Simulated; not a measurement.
**How fast states decay through CaTiS3**

A new crystal, CaTiS3: structure, gap and complex bands. It is built by putting S for O in the CaTiO3 structure of space group Imma, with the volume rescaled by atomic radii. The parent structure comes from the Materials Project.

Program: an electronic-structure code. Level of theory: r2SCAN DFT, plane waves, PAW files, in the first sound run; inputs show where later runs differ. Results are calculated unless marked as measured.

The structure was built from a prototype and need not be the compound's stable phase.

**1. Starting point**

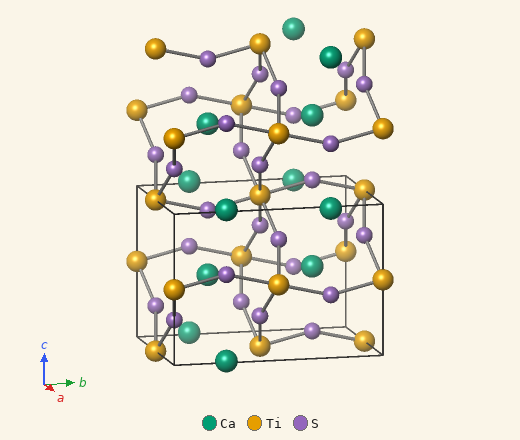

The starting structure, seen slightly off an axis (calcium teal, titanium orange, sulfur purple). 1×1×2 cells are drawn. This picture shows the conventional cell, with its axes. Some periodic images of atoms are drawn too.

**2. Cell and atoms at rest**

The substituted atoms don't fit the parent's cell, so cell and atoms relax together. A small smearing keeps the run stable in case the gap closes on the way.

input.yaml reads:

```yaml
crystal:
  lattice:
    - [-2.9879201538, 4.1907054996, 2.9968525014]
    - [2.9879201538, -4.1907054996, 2.9968525014]
    - [2.9879201538, 4.1907054996, -2.9968525014]
  atoms:
    - { symbol: Ca, position: [0.73842899, 0.98842899, 0.75] }
    - { symbol: Ca, position: [0.26157101, 0.01157101, 0.25] }
    - { symbol: Ti, position: [0.0, 0.5, 0.5] }
    - { symbol: Ti, position: [0.5, 0.5, 0.0] }
    - { symbol: S, position: [0.70483132, 0.5, 0.70483132] }
    - { symbol: S, position: [0.83343264, 0.58343264, 0.25] }
    - { symbol: S, position: [0.70483132, 0.0, 0.20483132] }
    - { symbol: S, position: [0.29516868, 0.5, 0.29516868] }
    - { symbol: S, position: [0.29516868, 0.0, 0.79516868] }
    - { symbol: S, position: [0.16656736, 0.41656736, 0.75] }
kpoints:
  mp_grid: { grid: [6, 6, 6] }
scf:
  occupations: { method: gaussian, width: 0.03 }
hamiltonian:
  xc: r2scan
output:
  forces: true
  stress: true
relax:
  f_tol: 0.02
  max_steps: 60
  cell: {}
```

Launch:

```sh
dft run input.yaml --threads 2 --pin off --max-ram 4096MiB --backend cpu --events-out ev --progress --plain --runs-dir out
```

Numbers of over 12 decimals in the logs are rounded to 6 here.

The program printed:

```text
Engine: dft, x86_64-unknown-linux-gnu
Pseudopotentials: kind: paw
Pseudopotential: Ca, paw, valence charge 10, recommended cutoff 500 eV (meta_gga), Ca.paw
Pseudopotential: Ti, paw, valence charge 12, recommended cutoff 500 eV (meta_gga), Ti.paw
Pseudopotential: S, paw, valence charge 6, recommended cutoff 500 eV (meta_gga), S.paw
Functional definition: r2SCAN
  parameter k0 = 0.174
  parameter k1 = 0.065
  parameter a1 = 4.9479
  exchange = r2scan_x(k0 = k0, k1 = k1, a1 = a1)
  correlation = r2scan_c
Crystal: 10 atoms, lattice volume = 150.100 Å³
Basis set: ecut = 500 eV, 3799 PW (Γ), exchange–correlation on 180×180×180 points (64 copies of the dense FFT grid, shifted against one another)
Bands: 50, of which v1, the nominal top of the filled ones, is band 40 counted from 1 (39 counted from 0)
Symmetry: 8 space group operations
Space group: Imma (ITA 74), of the structure as read, at distance tolerance 5.3e-5 Å
k-points: 46 of 216
Non-local potential: Ca, projectors of the file, l = 0: 3, l = 1: 2, l = 2: 2
Non-local potential: Ti, projectors of the file, l = 0: 3, l = 1: 2, l = 2: 3, l = 3: 1
Non-local potential: S, projectors of the file, l = 0: 2, l = 1: 2, l = 2: 2
PAW form: soft (Blöchl's): semilocal exchange-correlation on the pseudo side does not see the compensation charge
PAW frozen core: Ca, regenerated for the run's functional (the file was generated under x = pbe(κ = 0.804, μ = 0.219515), c = pbe(β = 0.066725))
PAW frozen core: Ti, regenerated for the run's functional (the file was generated under x = pbe(κ = 0.804, μ = 0.219515), c = pbe(β = 0.066725))
PAW frozen core: S, regenerated for the run's functional (the file was generated under x = pbe(κ = 0.804, μ = 0.219515), c = pbe(β = 0.066725))
PAW one-centre angular grid: Ca, 302 points (default); XC on 160 Gauss nodes
PAW one-centre angular grid: Ti, 590 points (default); XC on 160 Gauss nodes
PAW one-centre angular grid: S, 302 points (default); XC on 160 Gauss nodes
Initial density: superposition of atomic densities (neutral atoms: chi_scale 0, normalization atom), corrected by the library's trained network
Initial wavefunctions: pseudopotential atomic-orbital guess
Functional: x = r2scan, c = r2scan; τ floored in thin density (d = 2e-4 eV/Å³)
SCF iter   1: F=—  HF=-14096.945234 eV  |F-HF|=—  |Δ(HF+E_count)|=         —  Δρ=1.37e-2  dr2=3.34e-1  dr2_τ=2.08e-1  ethr=1.77e-3  ⟨swp⟩=8.6  Hψ=11002  notcnv=0  defer=28
preconditioner: auto → Kerker (q_TF=auto, 2.457 Å⁻¹)  [metal: Δε(μ)=0.016 eV  Ē_g=12.297 eV  σ=0.030 eV  W_gap=0.28  n_scr=26 (ndim 8)  ℏωp=23.5 eV  f_vac=0.000  D(μ)=0.64/eV (n_scr^D=0)]
SCF iter   2: F=—  HF=-14097.325500 eV  |F-HF|=—  |Δ(HF+E_count)|=   3.80e-1  Δρ=4.40e-3  dr2=1.85e-2  dr2_τ=5.23e-3  ethr=4.18e-4  ⟨swp⟩=3.0  Hψ=4939  notcnv=0  defer=161
SCF iter   3: F=—  HF=-14097.330755 eV  |F-HF|=—  |Δ(HF+E_count)|=   5.25e-3  Δρ=2.54e-3  dr2=6.66e-3  dr2_τ=3.43e-4  ethr=2.32e-5  ⟨swp⟩=2.3  Hψ=3279  notcnv=0  defer=161
SCF iter   4: F=—  HF=-14097.332761 eV  |F-HF|=—  |Δ(HF+E_count)|=   2.01e-3  Δρ=3.90e-4  dr2=2.30e-4  dr2_τ=1.42e-5  ethr=8.32e-6  ⟨swp⟩=2.0  Hψ=3825  notcnv=0  defer=161
SCF iter   5: F=—  HF=-14097.332812 eV  |F-HF|=—  |Δ(HF+E_count)|=   5.12e-5  Δρ=8.98e-5  dr2=1.08e-5  dr2_τ=9.74e-7  ethr=2.88e-7  ⟨swp⟩=3.0  Hψ=3905  notcnv=0  defer=161
SCF iter   6: F=—  HF=-14097.332925 eV  |F-HF|=—  |Δ(HF+E_count)|=   1.12e-4  Δρ=2.34e-5  dr2=8.73e-7  dr2_τ=7.03e-8  ethr=1.35e-8  ⟨swp⟩=2.0  Hψ=3928  notcnv=0  defer=161
SCF iter   7: F=-14097.332925 eV  HF=-14097.332925 eV  |F-HF|=1.09e-9  |Δ(HF+E_count)|=   5.32e-7  Δρ=5.72e-6  dr2=5.36e-8  dr2_τ=2.30e-9  ethr=1.25e-10  ⟨swp⟩=5.0  Hψ=8129  notcnv=0
SCF 1 converged in 7 iterations: F = -14097.332925 eV  dr2 = 5.36e-8
  greatest PAW one-centre occupation: 1.003 electrons in one spin orbital (limit 2), on the Ti atom at site 3 (counted from 0), in its partial waves of l = 1
relax step   1: F+E_penalty+E_count = -14097.33292508 eV  Δ(F+E_penalty+E_count) = +0.000e0 eV  max|allowed force component| = 1.313e0 eV/Å  Δτ_max = 0.0000 Å  P = +50.776 GPa  Ω = 150.100 Å³  (7 SCF iters, dr2 threshold 1.00e-7 eV, accepted)
Crystal: 10 atoms, lattice volume = 170.771 Å³
Basis set: ecut = 500 eV, 4323 PW (Γ), exchange–correlation on 180×180×180 points (64 copies of the dense FFT grid, shifted against one another)
Initial density: handed on by an earlier stage of this run
Initial wavefunctions: those handed on with the density
iter 1 solved again at ethr=1.19e-3 eV; its pass at ethr=3.10e-3 eV (dr2=9.54e-1 eV) is discarded
SCF iter   1: F=—  HF=-14101.217932 eV  |F-HF|=—  |Δ(HF+E_count)|=         —  Δρ=1.73e-2  dr2=9.93e-1  dr2_τ=9.27e-1  ethr=1.19e-3  ⟨swp⟩=1.4  Hψ=11534  notcnv=0
preconditioner: auto → Resta (q_TF=auto, 2.404 Å⁻¹)  ε∞=6.4  [insulator: Δε(μ)=0.367 eV  Ē_g=8.500 eV  σ=0.030 eV  W_gap=1.00  n_scr=50 (ndim 8)  ℏωp=19.7 eV  f_vac=0.000  D(μ)=0.00/eV (n_scr^D=0)  ε∞_Penn≈6.4]
SCF iter   2: F=—  HF=-14102.151385 eV  |F-HF|=—  |Δ(HF+E_count)|=   9.33e-1  Δρ=1.09e-2  dr2=2.55e-1  dr2_τ=3.69e-2  ethr=1.19e-3  ⟨swp⟩=3.8  Hψ=5155  notcnv=0  defer=40
preconditioner: auto → Kerker (q_TF=auto, 2.404 Å⁻¹)  [metal: Δε(μ)=0.020 eV  Ē_g=8.195 eV  σ=0.030 eV  W_gap=0.35  n_scr=50 (ndim 8)  ℏωp=19.7 eV  f_vac=0.000  D(μ)=0.92/eV (n_scr^D=0)]
SCF iter   3: F=—  HF=-14102.117606 eV  |F-HF|=—  |Δ(HF+E_count)|=   3.38e-2  Δρ=3.74e-3  dr2=3.86e-2  dr2_τ=5.06e-4  ethr=3.19e-4  ⟨swp⟩=3.1  Hψ=3728  notcnv=0  defer=115
SCF iter   4: F=—  HF=-14102.110744 eV  |F-HF|=—  |Δ(HF+E_count)|=   6.86e-3  Δρ=1.70e-3  dr2=4.21e-3  dr2_τ=4.26e-4  ethr=4.83e-5  ⟨swp⟩=2.1  Hψ=3924  notcnv=0  defer=134
SCF iter   5: F=—  HF=-14102.110839 eV  |F-HF|=—  |Δ(HF+E_count)|=   9.46e-5  Δρ=7.57e-4  dr2=6.62e-4  dr2_τ=4.47e-5  ethr=5.27e-6  ⟨swp⟩=2.1  Hψ=3226  notcnv=0  defer=142
SCF iter   6: F=—  HF=-14102.111151 eV  |F-HF|=—  |Δ(HF+E_count)|=   3.12e-4  Δρ=1.09e-4  dr2=3.26e-5  dr2_τ=1.68e-6  ethr=8.28e-7  ⟨swp⟩=2.0  Hψ=3880  notcnv=0  defer=142
SCF iter   7: F=—  HF=-14102.111158 eV  |F-HF|=—  |Δ(HF+E_count)|=   7.70e-6  Δρ=3.79e-5  dr2=4.58e-6  dr2_τ=1.42e-7  ethr=4.08e-8  ⟨swp⟩=2.9  Hψ=4048  notcnv=0  defer=142
SCF iter   8: F=-14102.111158 eV  HF=-14102.111159 eV  |F-HF|=7.47e-8  |Δ(HF+E_count)|=   1.41e-7  Δρ=1.16e-5  dr2=3.77e-7  dr2_τ=1.81e-8  ethr=1.25e-9  ⟨swp⟩=4.0  Hψ=7553  notcnv=0
SCF 2 converged in 8 iterations: F = -14102.111158 eV  dr2 = 3.77e-7
  greatest PAW one-centre occupation: 1.001 electrons in one spin orbital (limit 2), on the Ti atom at site 3 (counted from 0), in its partial waves of l = 1
[...]
SCF 3 converged in 8 iterations: F = -14104.278610 eV  dr2 = 8.69e-8
  greatest PAW one-centre occupation: 1.000 electrons in one spin orbital (limit 2), on the Ti atom at site 3 (counted from 0), in its partial waves of l = 1
relax step   3: F+E_penalty+E_count = -14104.27860962 eV  Δ(F+E_penalty+E_count) = -2.167e0 eV  max|allowed force component| = 1.614e-1 eV/Å  Δτ_max = 0.0986 Å  P = +5.772 GPa  Ω = 193.186 Å³  energy of the carried Pulay correction = -9.617e-3 eV  (8 SCF iters, dr2 threshold 1.00e-6 eV, accepted)
[...]
relax step   4: F+E_penalty+E_count = -14104.03114151 eV  Δ(F+E_penalty+E_count) = +2.475e-1 eV  max|allowed force component| = 5.898e-1 eV/Å  Δτ_max = 0.1525 Å  P = -4.008 GPa  Ω = 218.662 Å³  energy of the carried Pulay correction = -1.426e-2 eV  (8 SCF iters, dr2 threshold 1.00e-6 eV, rejected (line search))
[...]
relax step   5: F+E_penalty+E_count = -14104.48184732 eV  Δ(F+E_penalty+E_count) = -2.032e-1 eV  max|allowed force component| = 2.518e-1 eV/Å  Δτ_max = 0.0464 Å  P = +0.166 GPa  Ω = 204.997 Å³  energy of the carried Pulay correction = -1.185e-2 eV  (11 SCF iters, accepted)
[...]
relax step   6: F+E_penalty+E_count = -14104.49046596 eV  Δ(F+E_penalty+E_count) = -8.619e-3 eV  max|allowed force component| = 4.259e-2 eV/Å  Δτ_max = 0.0404 Å  P = +0.026 GPa  Ω = 205.450 Å³  energy of the carried Pulay correction = -1.193e-2 eV  (6 SCF iters, dr2 threshold 1.00e-6 eV, accepted)
[...]
relax step   7: F+E_penalty+E_count = -14104.49510398 eV  Δ(F+E_penalty+E_count) = -4.638e-3 eV  max|allowed force component| = 1.921e-2 eV/Å  Δτ_max = 0.0221 Å  P = -0.068 GPa  Ω = 205.398 Å³  energy of the carried Pulay correction = -1.192e-2 eV  (7 SCF iters, dr2 threshold 7.42e-7 eV, accepted)
[...]
relax step   8: F+E_penalty+E_count = -14104.49537651 eV  Δ(F+E_penalty+E_count) = -2.725e-4 eV  max|allowed force component| = 3.251e-3 eV/Å  Δτ_max = 0.0062 Å  P = +0.007 GPa  Ω = 205.270 Å³  energy of the carried Pulay correction = -1.190e-2 eV  (7 SCF iters, dr2 threshold 4.22e-8 eV, accepted)
Basis set: ecut = 500 eV, 5121 PW (Γ), exchange–correlation on 200×200×200 points (64 copies of the dense FFT grid, shifted against one another)
Initial wavefunctions: pseudopotential atomic-orbital guess (no wavefunctions were taken with the density)
iter 1 solved again at ethr=6.86e-8 eV; its pass at ethr=3.10e-3 eV (dr2=5.49e-5 eV) is discarded
SCF iter   1: F=—  HF=-14104.507801 eV  |F-HF|=—  |Δ(HF+E_count)|=         —  Δρ=5.14e-4  dr2=4.86e-5  dr2_τ=2.96e-4  ethr=6.86e-8  ⟨swp⟩=3.0  Hψ=16891  notcnv=0
preconditioner: auto → Resta (q_TF=auto, 2.332 Å⁻¹)  ε∞=7.1  [insulator: Δε(μ)=0.401 eV  Ē_g=7.248 eV  σ=0.030 eV  W_gap=1.00  n_scr=58 (ndim 8)  ℏωp=18.0 eV  f_vac=0.001  D(μ)=0.00/eV (n_scr^D=0)  ε∞_Penn≈7.1]
SCF iter   2: F=—  HF=-14104.508191 eV  |F-HF|=—  |Δ(HF+E_count)|=   3.90e-4  Δρ=2.73e-4  dr2=1.95e-5  dr2_τ=3.10e-5  ethr=6.08e-8  ⟨swp⟩=2.2  Hψ=3945  notcnv=0
SCF iter   3: F=—  HF=-14104.508296 eV  |F-HF|=—  |Δ(HF+E_count)|=   1.05e-4  Δρ=1.10e-4  dr2=3.98e-5  dr2_τ=1.96e-6  ethr=2.43e-8  ⟨swp⟩=2.0  Hψ=3843  notcnv=0
SCF iter   4: F=—  HF=-14104.508287 eV  |F-HF|=—  |Δ(HF+E_count)|=   8.75e-6  Δρ=1.52e-5  dr2=2.27e-7  dr2_τ=7.29e-8  ethr=2.43e-8  ⟨swp⟩=2.7  Hψ=3872  notcnv=0
SCF iter   5: F=—  HF=-14104.508157 eV  |F-HF|=—  |Δ(HF+E_count)|=   1.31e-4  Δρ=2.00e-6  dr2=1.69e-8  dr2_τ=2.58e-9  ethr=2.84e-10  ⟨swp⟩=2.0  Hψ=4140  notcnv=0
SCF iter   6: F=—  HF=-14104.508157 eV  |F-HF|=—  |Δ(HF+E_count)|=   4.76e-9  Δρ=7.57e-7  dr2=1.98e-9  dr2_τ=9.01e-11  ethr=2.11e-11  ⟨swp⟩=2.5  Hψ=3229  notcnv=0
SCF iter   7: F=-14104.508157 eV  HF=-14104.508157 eV  |F-HF|=9.09e-12  |Δ(HF+E_count)|=  4.42e-10  Δρ=1.39e-7  dr2=4.13e-11  dr2_τ=4.07e-12  ethr=1.00e-12  ⟨swp⟩=3.1  Hψ=8941  notcnv=0
SCF 9 converged in 7 iterations: F = -14104.508157 eV  dr2 = 4.13e-11
  greatest PAW one-centre occupation: 0.999 electrons in one spin orbital (limit 2), on the Ti atom at site 3 (counted from 0), in its partial waves of l = 1
relax step   9: F+E_penalty+E_count = -14104.50815664 eV  Δ(F+E_penalty+E_count) = -1.278e-2 eV  max|allowed force component| = 3.279e-3 eV/Å  Δτ_max = 0.0000 Å  P = +0.004 GPa  Ω = 205.270 Å³  stress off target by 1.42e-2 GPa  SCF on the basis re-selected at this cell (its energy is not comparable with the rows above)  (7 SCF iters)
basis re-selected at this cell: Δ(F+E_penalty+E_count) = -1.278e-2 eV, ΔP = -0.003 GPa vs the last step (what re-selecting the basis moved, of the pressure what is left beyond the Pulay correction that the steps carried, after the strain that the cell walked since its last selection, with what the two solves' SCF thresholds leave and, on support functions, any second-order correction that the steps lacked; it is no measure of the basis error at this ecutwfc). The dense FFT grid was sized anew with the basis: this SCF ran on 50×50×50 points, the steps before it on 45×45×45, so part of this shift can come from that change (see relax.cell in the input reference). [rest of the remark cut]
SCF converged after 7 iterations
Free energy (F): -14104.508157 eV
Harris-Foulkes:  -14104.508157 eV  (|F-HF|=9.09e-12)
Internal energy: -14104.508157 eV  (E = F + TS)
E sigma→0 (E₀):  -14104.508157 eV
Fermi energy:    7.442690 eV
--- Per-component energies (eV) ---
  E_band       = -755.752739
  E_kinetic    = 1743.068752
  E_local      = -4402.178991  (includes V_loc(G=0)·N_el)
  E_nonlocal   = 304.127818
  E_hartree    = 1632.840887
  E_xc         = -1015.395823
  E_vxc        = -1227.327776  (∫ρ·V_xc dr)
  E_paw        = -7494.388772  (= ΣΔE_a)
  E_vpaw       = -507.211097  (= ΣTr[D̂ρ^β])
  E_aug_tail   = 0.000184  (compensation charges beyond the density's cutoff)
  E_vtau       = 68.086723  (kinetic-family band-sum trace: ∫τ·v_τ [+ j·A + Jᵃ·Aᵃ] dr)
  E_ewald      = -4870.975366
  E_core_change = -1.606845  (= ΣΔE_core)
  E_smearing   = -0.000000  (= −TS)
  E_closure    = -0.000000  (closes the sum)
  Σ components = -14104.508157   (vs F -14104.508157, Δ=0.00e0)
--- Forces (eV/Å), atoms counted from 1 ---
  atom   1  Ca     0.00000000     0.00000000     0.00327913
  atom   2  Ca    -0.00000000    -0.00000000    -0.00327913
  atom   3  Ti     0.00000000    -0.00000000     0.00000000
  atom   4  Ti    -0.00000000    -0.00000000     0.00000000
  atom   5  S      0.00000000     0.00165228     0.00000000
  atom   6  S     -0.00000000    -0.00000000    -0.00065412
  atom   7  S      0.00000000     0.00165228     0.00000000
  atom   8  S     -0.00000000    -0.00165228     0.00000000
  atom   9  S      0.00000000    -0.00165228     0.00000000
  atom  10  S      0.00000000     0.00000000     0.00065412
  max |Σ_I F_I| component: 2.17e-18 eV/Å
--- Stress (GPa, compression-positive) ---
        0.014181       0.000000       0.000000
        0.000000      -0.010754      -0.000000
        0.000000      -0.000000       0.008368
  P = ⅓ Tr σ = 0.0039 GPa (0.039 kbar)
--- Relaxed structure (8 steps of the walk, 7 accepted, 1 SCFs on fresh bases) ---
  F+E_penalty+E_count = -14104.50815664 eV   max|allowed force component| = 3.279e-3 eV/Å   (the final SCF, on the basis selected at the relaxed cell)
  cell:  # Å, volume = 205.2700 Å³
    - [-3.331676, 4.628487, 3.327850]
    - [3.331676, -4.628487, 3.327850]
    - [3.331676, 4.628487, -3.327850]
  atoms:
    - { symbol: Ca, position: [0.723258, 0.973258, 0.750000] }
    - { symbol: Ca, position: [0.276742, 0.026742, 0.250000] }
    - { symbol: Ti, position: [-6.004485902920965e-18, 0.5, 0.5] }
    - { symbol: Ti, position: [0.5, 0.5, -6.043755513557662e-18] }
    - { symbol: S, position: [0.690741, 0.5, 0.690741] }
    - { symbol: S, position: [0.859235, 0.609235, 0.25] }
    - { symbol: S, position: [0.690741, 0.0, 0.190741] }
    - { symbol: S, position: [0.309259, 0.5, 0.309259] }
    - { symbol: S, position: [0.309259, -5.551115123125783e-17, 0.809259] }
    - { symbol: S, position: [0.140765, 0.390765, 0.75] }
```

Run time: 3 min. Hardware: 2 threads of Intel Xeon Platinum 8259CL at 2.50GHz (Skylake/Cascade Lake), shared host; peak memory 1.3 GiB.

Step by step:

| step | energy less that of the first step (eV) | largest force component (eV/Å) | pressure (GPa) | volume (Å³) |
| --- | --- | --- | --- | --- |
| 1 | 0.0000 | 1.3128 | 50.78 | 150.10 |
| 2 | -4.7782 | 0.8264 | 23.39 | 170.77 |
| 3 | -6.9457 | 0.1614 | 5.77 | 193.19 |
| 4 | -6.6982 | 0.5898 | -4.01 | 218.66 |
| 5 | -7.1489 | 0.2518 | 0.17 | 205.00 |
| 6 | -7.1575 | 0.0426 | 0.03 | 205.45 |
| 7 | -7.1622 | 0.0192 | -0.07 | 205.40 |
| 8 | -7.1625 | 0.0033 | 0.01 | 205.27 |
| 9* | -7.1752 | 0.0033 | 0.00 | 205.27 |

Relaxation steps marked * repeat the geometry before them on a plane-wave basis chosen anew for their cell, so energy and pressure can jump there. Relaxation step 4 was tried and not accepted.

Forces are held to the 8 operations that the run works with; a distortion that breaks them can't arise in this run.

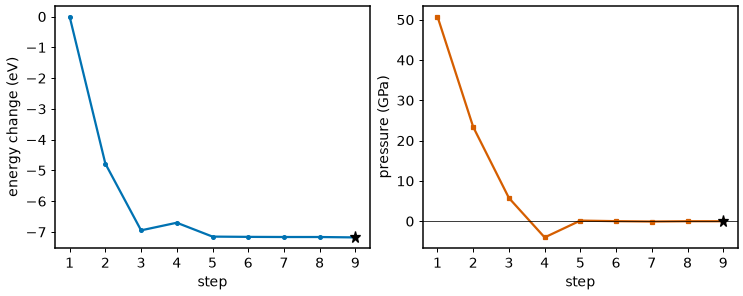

Energy and pressure along the relaxation. Stars mark steps on a basis chosen anew.

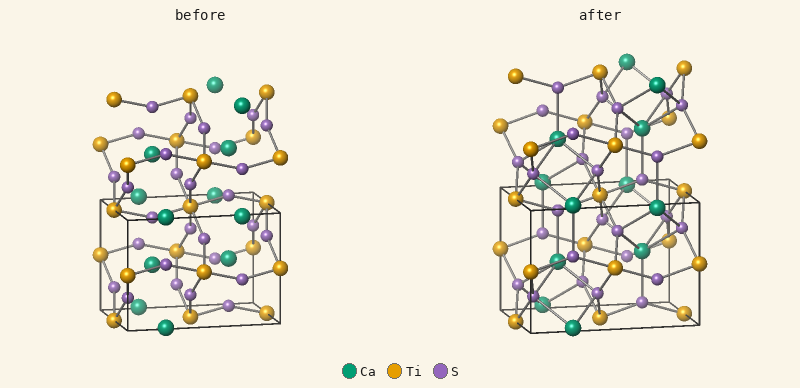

Before and after, at one scale.

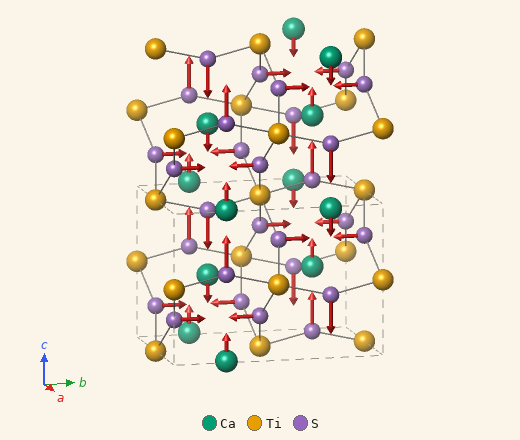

Displacements in the relaxation, exaggerated, measured against the changing cell; the longest in the cell stands for 0.17 Å. 1×1×2 conventional cells are drawn. Some periodic images of atoms are drawn too.

| conventional cell, symmetrised | before | after | change |
| --- | --- | --- | --- |
| a (Å) | 5.976 | 6.663 | +11.5 % |
| b (Å) | 8.381 | 9.257 | +10.4 % |
| c (Å) | 5.994 | 6.656 | +11.0 % |
| volume (Å³/atom) | 15.01 | 20.53 | +36.8 % |

The atoms that moved most (Å, as changes of fractional coordinates times the final cell):

| atom | dx | dy | dz | length |
| --- | --- | --- | --- | --- |
| S6 | 0.000 | 0.000 | 0.172 | 0.172 |
| S10 | 0.000 | 0.000 | -0.172 | 0.172 |
| S9 | 0.000 | 0.130 | 0.000 | 0.130 |
| S8 | 0.000 | 0.130 | 0.000 | 0.130 |
| S5 | 0.000 | -0.130 | 0.000 | 0.130 |
| S7 | 0.000 | -0.130 | 0.000 | 0.130 |
| Ca2 | 0.000 | 0.000 | 0.101 | 0.101 |
| Ca1 | 0.000 | 0.000 | -0.101 | 0.101 |

Numbers from this step:

| Property | Result |
| --- | --- |
| free energy | -14104.5082 eV |
| Fermi energy | 7.443 eV |
| pressure | 0.003932 GPa |

The largest force component on a free atom ends at 0.0033 eV/Å.

[end of part 1 of 2]

[Logs are printed without paths, hosts, clocks, repeated set-up lines and the standing remarks that a program may print on its own settings, such as how far it seeks lower states.]

[Hosts, paths, dates, database ids (printed as entryN), source tags and the programs' standing remarks are cut or masked in the printed files.]

[New means built here by substitution; the compound itself may be known and measured.]
